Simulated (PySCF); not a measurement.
# What a change does: NMR shielding calculation on C$_{5}$H$_{6}$F$_{2}$

System: C$_{5}$H$_{6}$F$_{2}$, SMILES FCC1=C(F)CC1.
Method of run A: GIAO PBE0/pcSseg-1 NMR shielding, non-relativistic, IEF-PCM acetone (PySCF 2.14.0).

The geometry comes from this level: PBE0-D3(BJ)/def2-SVP. Text and figures count atoms from 1; the logs count them from 0 in places.

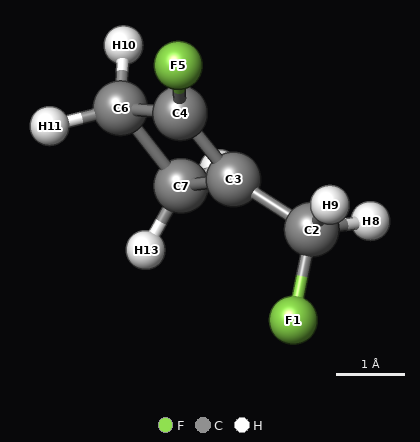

The structure as given in the input (ball-and-stick view, seen at a tilt; atoms are numbered from 1 in the order of the input).

Input file, run A:
```
{"job": {"kind": "nmr", "xc": "PBE0", "basis": "pcSseg-1", "solvent": "acetone", "pop": true}, "charge": 0, "multiplicity": 1}
F      1.994908    -0.631424     1.675999
C      1.848426    -0.308740     0.344357
C      0.439423     0.011724     0.030801
C     -0.229323     1.067707    -0.449899
F      0.143678     2.265376    -0.853178
C     -1.593621     0.463775    -0.407729
C     -0.845293    -0.783183     0.161724
H      2.191136    -1.175157    -0.249795
H      2.497073     0.551174     0.109530
H     -2.084702     0.309713    -1.381777
H     -2.306639     0.943033     0.281818
H     -0.913679    -1.682105    -0.472047
H     -1.122260    -1.044031     1.194600
```

The first line tells a small driver script what to run in PySCF; the rest is the geometry in Å.

Launched with:
```bash
OMP_NUM_THREADS=1 python <driver script> task.json out
```

Hardware: 1 CPU thread, shared host.

Output (run A):
```
coarse grid: 11328 points
cycle   1  E = -393.1962721509  dE =  1.022e+00  |g| = 5.883e-01  |ddm| = 3.309e+00
cycle   2  E = -393.1617193254  dE =  3.455e-02  |g| = 7.679e-01  |ddm| = 9.313e-01
cycle   3  E = -393.2546515463  dE = -9.293e-02  |g| = 5.927e-02  |ddm| = 5.374e-01
cycle   4  E = -393.2552026566  dE = -5.511e-04  |g| = 3.040e-02  |ddm| = 7.294e-02
cycle   5  E = -393.2554099627  dE = -2.073e-04  |g| = 7.333e-03  |ddm| = 3.004e-02
cycle   6  E = -393.2554194633  dE = -9.501e-06  |g| = 3.628e-03  |ddm| = 7.867e-03
cycle   7  E = -393.2554223717  dE = -2.908e-06  |g| = 4.479e-04  |ddm| = 2.765e-03
final grid: 111480 points
cycle   8  E = -393.3109649132  dE = -3.581e-05  |g| = 7.722e-03  |ddm| = 2.679e-02
cycle   9  E = -393.3109567917  dE =  8.122e-06  |g| = 1.047e-02  |ddm| = 1.385e-02
cycle  10  E = -393.3109784418  dE = -2.165e-05  |g| = 1.212e-03  |ddm| = 7.855e-03
cycle  11  E = -393.3109786878  dE = -2.460e-07  |g| = 2.295e-04  |ddm| = 1.137e-03
cycle  12  E = -393.3109786952  dE = -7.429e-09  |g| = 1.177e-04  |ddm| = 2.701e-04
cycle  13  E = -393.3109786983  dE = -3.087e-09  |g| = 2.231e-05  |ddm| = 1.053e-04
cycle  14  E = -393.3109786984  dE = -1.002e-10  |g| = 7.486e-06  |ddm| = 2.050e-05
converged SCF energy = -393.3109786984

GIAO shielding tensors (ppm)
atom      isotropic    diamagn.    paramagn.     s11        s22        s33       span
  0 F      427.578     471.898     -44.320    402.551    421.220    458.963     56.412
  1 C      109.148     238.059    -128.911     77.578     84.983    164.883     87.306
  2 C       65.433     263.768    -198.335    -27.571    104.171    119.698    147.269
  3 C       27.420     251.831    -224.411    -57.742     61.337     78.666    136.409
  4 F      261.632     474.698    -213.066    138.750    284.377    361.770    223.020
  5 C      151.285     255.009    -103.724    138.956    152.097    162.802     23.846
  6 C      163.820     248.382     -84.562    146.751    164.781    179.926     33.175
  7 H       26.431      26.941      -0.511     22.487     26.577     30.228      7.741
  8 H       25.984      27.051      -1.067     21.862     26.790     29.299      7.438
  9 H       28.400      28.942      -0.541     25.191     25.933     34.077      8.886
 10 H       28.434      28.975      -0.541     25.299     25.896     34.108      8.809
 11 H       29.103      29.381      -0.278     25.475     26.465     35.368      9.893
 12 H       28.925      29.488      -0.563     25.728     26.387     34.659      8.931
```

The input of run B differs as follows (lines with − go, lines with + come):
```diff
-"solvent": "acetone"
-"pop": true
+"solvent": "chloroform"
+"pop": false
```

Predict how the results change.

The total energy of run B is 0.8 kcal/mol higher: the change of the electrostatic solvation energy at this fixed geometry, without cavity or dispersion terms. The dipole moment goes from 2.27 to 2.17 D. Of all shieldings, the largest change is that of F1, by −1.7 ppm. The number of SCF iterations is the same.

Output (run B):
```
coarse grid: 11328 points
cycle   1  E = -393.1942351749  dE =  1.023e+00  |g| = 5.909e-01  |ddm| = 3.309e+00
cycle   2  E = -393.1577340523  dE =  3.650e-02  |g| = 7.778e-01  |ddm| = 9.561e-01
cycle   3  E = -393.2533608580  dE = -9.563e-02  |g| = 6.174e-02  |ddm| = 5.549e-01
cycle   4  E = -393.2539534392  dE = -5.926e-04  |g| = 3.251e-02  |ddm| = 7.932e-02
cycle   5  E = -393.2541894468  dE = -2.360e-04  |g| = 8.129e-03  |ddm| = 3.312e-02
cycle   6  E = -393.2542013637  dE = -1.192e-05  |g| = 3.837e-03  |ddm| = 8.771e-03
cycle   7  E = -393.2542046328  dE = -3.269e-06  |g| = 4.696e-04  |ddm| = 2.982e-03
final grid: 111480 points
cycle   8  E = -393.3097500430  dE = -3.567e-05  |g| = 7.744e-03  |ddm| = 2.680e-02
cycle   9  E = -393.3097414951  dE =  8.548e-06  |g| = 1.057e-02  |ddm| = 1.407e-02
cycle  10  E = -393.3097636476  dE = -2.215e-05  |g| = 1.229e-03  |ddm| = 8.035e-03
cycle  11  E = -393.3097639014  dE = -2.538e-07  |g| = 2.399e-04  |ddm| = 1.172e-03
cycle  12  E = -393.3097639096  dE = -8.164e-09  |g| = 1.249e-04  |ddm| = 2.875e-04
cycle  13  E = -393.3097639131  dE = -3.504e-09  |g| = 2.295e-05  |ddm| = 1.126e-04
cycle  14  E = -393.3097639132  dE = -1.032e-10  |g| = 7.780e-06  |ddm| = 2.114e-05
converged SCF energy = -393.3097639132

GIAO shielding tensors (ppm)
atom      isotropic    diamagn.    paramagn.     s11        s22        s33       span
  0 F      425.857     471.662     -45.805    400.789    419.876    456.906     56.117
  1 C      109.356     237.886    -128.530     77.909     85.472    164.687     86.778
  2 C       65.423     263.774    -198.351    -27.766    104.345    119.690    147.457
  3 C       27.570     251.760    -224.189    -57.693     61.618     78.786    136.479
  4 F      260.546     474.559    -214.012    137.280    283.272    361.087    223.806
  5 C      151.323     254.996    -103.673    139.080    152.087    162.802     23.722
  6 C      163.692     248.296     -84.603    146.683    164.686    179.708     33.025
  7 H       26.496      26.998      -0.502     22.549     26.653     30.286      7.736
  8 H       26.029      27.074      -1.044     21.919     26.840     29.330      7.411
  9 H       28.452      29.008      -0.556     25.261     25.992     34.103      8.842
 10 H       28.467      29.017      -0.551     25.343     25.934     34.124      8.782
 11 H       29.148      29.431      -0.283     25.542     26.520     35.381      9.839
 12 H       28.911      29.463      -0.552     25.722     26.368     34.643      8.921
```

The two runs side by side:

```tsv
quantity	run A	run B
outcome	converged	converged
total energy (hartree)	−393.310979	−393.309764
HOMO (eV)	−7.11	−7.13
LUMO (eV)	0.33	0.31
dipole moment (D)	2.27	2.17
shielding of F1 (ppm)	427.6	425.9
shielding of C2 (ppm)	109.1	109.4
shielding of C4 (ppm)	27.4	27.6
shielding of F5 (ppm)	261.6	260.5
shielding of C7 (ppm)	163.8	163.7
shielding of H8 (ppm)	26.4	26.5
shielding of H10 (ppm)	28.4	28.5
SCF iterations	14	14
basis functions	149	149
wall time (shared host)	35 s	35 s
```

Hardware used for the timed runs behind this: one thread of Intel Xeon at 2.5 GHz. The machines were shared with other jobs.
